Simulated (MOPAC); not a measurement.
**CH6AsBS (SMILES CSB[AsH2]): PM7-HH (COSMO ethanol)**

What is the vertical ionisation energy of CH6AsBS at PM7-HH (COSMO ethanol)? 

The results are computed with MOPAC 23.2.5.

5 further runs of the same task are left out: 5 set aside as unsound or not needed.

## Step 1: The system as given

CH6AsBS: 10 atoms, total charge 0, spin state singlet. SMILES: `CSB[AsH2]`. Geometry: a GFN2-xTB relaxation, a rough one for these elements and not checked as a minimum. This is one conformer, not always the lowest.

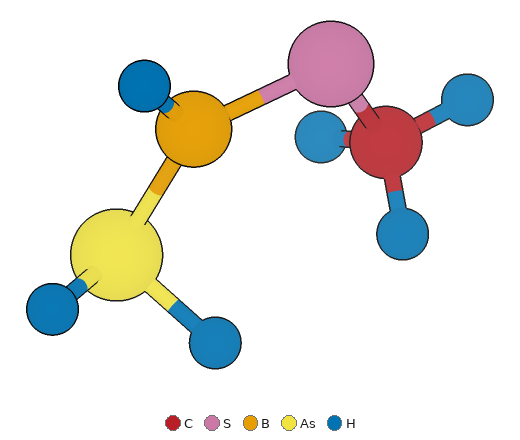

The structure, seen from a chosen angle (carbon red, sulfur pink, boron amber, arsenic yellow, hydrogen blue).

## Step 2: The charge distribution at PM7-HH (COSMO ethanol)

Input file job.mop:

```
PM7-HH 1SCF EPS=24.9 PRTINT DISP SUPER THREADS=1 AUX(PRECISION=6)
job CH6AsBS
CSB[AsH2]
C     -0.990660     0.043090    -1.365850
S     -0.862210    -1.382010    -0.224160
B      0.442270    -0.954990     0.866990
As     1.567860     0.710390     0.735480
H     -0.024180     0.224530    -1.830760
H     -1.726740    -0.211840    -2.120250
H     -1.313080     0.921040    -0.811750
H      0.680830    -1.792750     1.653340
H      1.819460     0.783680     2.210550
H      0.406440     1.658850     0.886410
```

Command:

```bash
mopac job.mop
```

job.out:

```text
MOPAC v23.2.5
PM7-HH CALCULATION RESULTS
[...]
           Empirical Formula: C H6 S B As  =    10 atoms
      MOLECULAR POINT GROUP   :   C1
[...]
     SCF FIELD WAS ACHIEVED
[...]
                              SUM =         -9.84259 KCAL/MOL = FINAL HEAT OF FORMATION
          VAN DER WAALS AREA      =        130.18 SQUARE ANGSTROMS
          TOTAL ENERGY            =       -566.06368 EV
          ELECTRONIC ENERGY       =       -520.23958 EV
          CORE-CORE REPULSION     =        -45.82409 EV
          DIELECTRIC ENERGY       =         -0.29984 EV
          COSMO AREA              =        130.18 SQUARE ANGSTROMS
          COSMO VOLUME            =        122.21 CUBIC ANGSTROMS
          IONIZATION POTENTIAL    =          9.317435 EV
          HOMO LUMO ENERGIES (EV) =         -9.317 -1.605
          NO. OF FILLED LEVELS    =         12
[...]
                             CARTESIAN COORDINATES
   1    C       -0.990660000     0.043090000    -1.365850000
   2    S       -0.862210000    -1.382010000    -0.224160000
   3    B        0.442270000    -0.954990000     0.866990000
   4   As        1.567860000     0.710390000     0.735480000
   5    H       -0.024180000     0.224530000    -1.830760000
   6    H       -1.726740000    -0.211840000    -2.120250000
   7    H       -1.313080000     0.921040000    -0.811750000
   8    H        0.680830000    -1.792750000     1.653340000
   9    H        1.819460000     0.783680000     2.210550000
  10    H        0.406440000     1.658850000     0.886410000
[...]
              NET ATOMIC CHARGES AND DIPOLE CONTRIBUTIONS
  ATOM NO.   TYPE          CHARGE      No. of ELECS.   s-Pop       p-Pop       d-Pop
    1          C          -0.487874        4.4879     1.07809     3.40979
    2          S          -0.051644        6.0516     1.87469     4.04833     0.12863
    3          B          -0.125263        3.1253     0.66758     2.45769
    4         As          -0.243445        5.2434     1.62083     3.37004     0.25257
    5          H           0.178003        0.8220     0.82200
    6          H           0.180480        0.8195     0.81952
    7          H           0.183188        0.8168     0.81681
    8          H           0.111064        0.8889     0.88894
    9          H           0.120972        0.8790     0.87903
   10          H           0.134519        0.8655     0.86548
 DIPOLE           X         Y         Z       TOTAL
 POINT-CHG.    -0.554     1.375     0.496     1.564
 HYBRID        -0.214     0.439    -0.327     0.588
 SUM           -0.768     1.815     0.169     1.978
[...]
 * JOB ENDED NORMALLY *
[...]
```

It took 0.04 s on 1 thread of Arm Neoverse N1, shared host.

Atomic charges (e):

```tsv
atom	program's own
C1	-0.488
S2	-0.052
B3	-0.125
As4	-0.243
H5	+0.178
H6	+0.180
H7	+0.183
H8	+0.111
H9	+0.121
H10	+0.135
```

## Step 3: The doublet cation

Input file input.mop:

```
PM7-HH SUPER DOUBLET 1SCF DISP UHF EPS=24.9 PRTINT CHARGE=1 THREADS=1 AUX(PRECISION=6)
CH6AsBS, PM7-HH

C     -0.990660     0.043090    -1.365850
S     -0.862210    -1.382010    -0.224160
B      0.442270    -0.954990     0.866990
As     1.567860     0.710390     0.735480
H     -0.024180     0.224530    -1.830760
H     -1.726740    -0.211840    -2.120250
H     -1.313080     0.921040    -0.811750
H      0.680830    -1.792750     1.653340
H      1.819460     0.783680     2.210550
H      0.406440     1.658850     0.886410
```

Command:

```bash
mopac input.mop
```

input.out:

```text
MOPAC v23.2.5
PM7-HH CALCULATION RESULTS
[...]
           Empirical Formula: C H6 S B As  =    10 atoms
      MOLECULAR POINT GROUP   :   C1
[...]
     SCF FIELD WAS ACHIEVED
[...]
                              SUM =        142.86515 KCAL/MOL = FINAL HEAT OF FORMATION
          VAN DER WAALS AREA      =        130.18 SQUARE ANGSTROMS
          TOTAL ENERGY            =       -559.44164 EV
          ELECTRONIC ENERGY       =       -513.61755 EV
          CORE-CORE REPULSION     =        -45.82409 EV
          DIELECTRIC ENERGY       =         -2.71344 EV
          COSMO AREA              =        130.18 SQUARE ANGSTROMS
          COSMO VOLUME            =        122.21 CUBIC ANGSTROMS
          IONIZATION POTENTIAL    =          9.957218 EV
          ALPHA SOMO LUMO (EV)    =        -10.012 -2.570
          BETA  SOMO LUMO (EV)    =         -9.957 -3.754
[...]
                             CARTESIAN COORDINATES
   1    C       -0.990660000     0.043090000    -1.365850000
   2    S       -0.862210000    -1.382010000    -0.224160000
   3    B        0.442270000    -0.954990000     0.866990000
   4   As        1.567860000     0.710390000     0.735480000
   5    H       -0.024180000     0.224530000    -1.830760000
   6    H       -1.726740000    -0.211840000    -2.120250000
   7    H       -1.313080000     0.921040000    -0.811750000
   8    H        0.680830000    -1.792750000     1.653340000
   9    H        1.819460000     0.783680000     2.210550000
  10    H        0.406440000     1.658850000     0.886410000
[...]
              NET ATOMIC CHARGES AND DIPOLE CONTRIBUTIONS
  ATOM NO.   TYPE          CHARGE      No. of ELECS.   s-Pop       p-Pop       d-Pop
    1          C          -0.507764        4.5078     1.08116     3.42660
    2          S           0.057251        5.9427     1.87085     3.92193     0.14998
    3          B           0.030963        2.9690     0.67357     2.29547
    4         As           0.478156        4.5218     1.35567     2.90796     0.25822
    5          H           0.186343        0.8137     0.81366
    6          H           0.188273        0.8117     0.81173
    7          H           0.189756        0.8102     0.81024
    8          H           0.105384        0.8946     0.89462
    9          H           0.135383        0.8646     0.86462
   10          H           0.136256        0.8637     0.86374
 DIPOLE           X         Y         Z       TOTAL
 POINT-CHG.     1.941     2.516     2.201     3.866
 HYBRID         0.312     0.615    -1.045     1.252
 SUM            2.253     3.131     1.156     4.027
[...]
                    (S**2)  =    0.774820
[...]
 * JOB ENDED NORMALLY *
[...]
```

It took 0.06 s on 1 thread of Arm Neoverse N1, shared host.

Atomic charges (e):

```tsv
atom	program's own
C1	-0.508
S2	+0.057
B3	+0.031
As4	+0.478
H5	+0.186
H6	+0.188
H7	+0.190
H8	+0.105
H9	+0.135
H10	+0.136
```

## Step 4: Summary of results

At PM7-HH (COSMO ethanol):

| quantity | value |
| --- | --- |
| singlet CH6AsBS: total energy | -20.80246 Eh |
| singlet CH6AsBS: dipole moment | 1.98 D |
| singlet CH6AsBS: HOMO energy | -9.32 eV |
| singlet CH6AsBS: LUMO energy | -1.60 eV |
| singlet CH6AsBS: HOMO–LUMO gap | 7.71 eV |
| singlet CH6AsBS: dispersion energy | -1.39 kJ/mol |
| singlet CH6AsBS: heat of formation | -9.8 kcal/mol |
| doublet cation: total energy | -20.55910 Eh |
| doublet cation: HOMO energy (over α and β) | -9.96 eV |
| doublet cation: LUMO energy (over α and β) | -3.75 eV |
| doublet cation: dispersion energy | -1.39 kJ/mol |
| doublet cation: heat of formation | 142.9 kcal/mol |
| doublet cation: ⟨S²⟩ | 0.775 |
| vertical ionisation energy (to the doublet cation) | 6.622 eV |

Removing an electron at fixed nuclei costs 6.62 eV (639 kJ/mol). The continuum is in equilibrium with both charges, so this lies below a true vertical value in solution, where the slow polarisation stays frozen.
